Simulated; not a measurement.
## Single-point calculation of C₂H₆O₂Si (charge +1)

The run: single-point calculation of C₂H₆O₂Si, charge +1, multiplicity 2. Method and program: HF/STO-3G, UHF.

The geometry is that of the parent species in another charge or spin state. The geometry comes from this level: PBE0-D4/def2-TZVP.

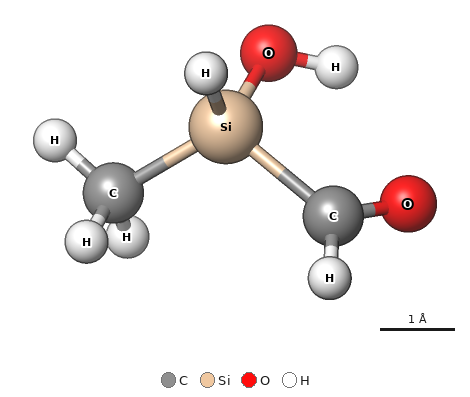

*The structure (ball-and-stick view, seen at a tilt).*

Bond lengths as drawn: C–H 1.09 to 1.12 Å, C–O 1.21 Å, C–Si 1.86 to 1.93 Å, H–O 0.96 Å, H–Si 1.49 Å and O–Si 1.64 Å.

**Input file**
```yaml
basis:
  gaussian:
    orbitals: STO-3G
crystal:
  periodic: [false, false, false]
  atoms:
    - {symbol: C, position_ang: [-0.779100, 1.235800, 0.657000]}
    - {symbol: Si, position_ang: [0.265400, -0.286900, 0.455400]}
    - {symbol: O, position_ang: [1.858100, 0.067700, 0.295800]}
    - {symbol: C, position_ang: [-0.143700, -1.216200, -1.180100]}
    - {symbol: O, position_ang: [0.753700, -1.390800, -1.974700]}
    - {symbol: H, position_ang: [-0.667500, 1.907800, -0.196500]}
    - {symbol: H, position_ang: [-0.483600, 1.778200, 1.558400]}
    - {symbol: H, position_ang: [-1.835100, 0.970600, 0.757100]}
    - {symbol: H, position_ang: [0.023600, -1.223400, 1.587900]}
    - {symbol: H, position_ang: [2.235200, -0.300300, -0.512000]}
    - {symbol: H, position_ang: [-1.161500, -1.599600, -1.427500]}
total_charge: 1
magnetization:
  spin_polarized: true
  initial_magnetization: 1
hamiltonian:
  xc: hf
accuracy: high
output: {orbitals: {seedname: orbitals}}
```

Run on 1 thread of Arm Neoverse V2, 24 GiB of memory available, shared host.

Command:
```bash
dft run input.yaml --threads 1 --pin off --max-ram 2610MiB --events-out events.jsonl --progress --plain --runs-dir runs
```

**The program's output**
```
Functional definition: HF
  name "HF"
  exchange = exact_x
  correlation = 0
752 factors; integrals over basis functions are off by at most 2.8e-8 eV
mean field evaluation 1: about -13907.8698 eV, gradient 3.1e1 eV
mean field evaluation 2: about -13907.9899 eV, gradient 3.1e1 eV
mean field evaluation 4: about -13914.5123 eV, gradient 3.5e0 eV
mean field evaluation 8: about -13915.0686 eV, gradient 4.4e-1 eV
mean field evaluation 16: about -13915.0754 eV, gradient 5.7e-7 eV
mean field evaluation 32: about -13914.4008 eV, gradient 1.1e-4 eV
mean field -13915.07543045 eV, -511.3695900923 hartree, gradient 2.9e-8 eV, S^2 0.816564; 2 other end points of the search recorded, 0 dependent functions left out
reference -13915.07543045 eV, -511.3695900923 hartree; 24, 23 occupied and 11, 12 virtual orbitals, 752 factors
Total energy: -13915.07543045 eV, -511.3695900923 hartree
```

**Key numbers**

```csv
quantity,value
outcome,converged
total energy,−511.369590 hartree
basis functions,35
⟨S²⟩,0.817
SCF solution under orbital rotations,stable
HOMO (either spin),−14.79 eV
LUMO (either spin),−3.56 eV
wall time,0.87 s
peak memory,0.096 GiB
```
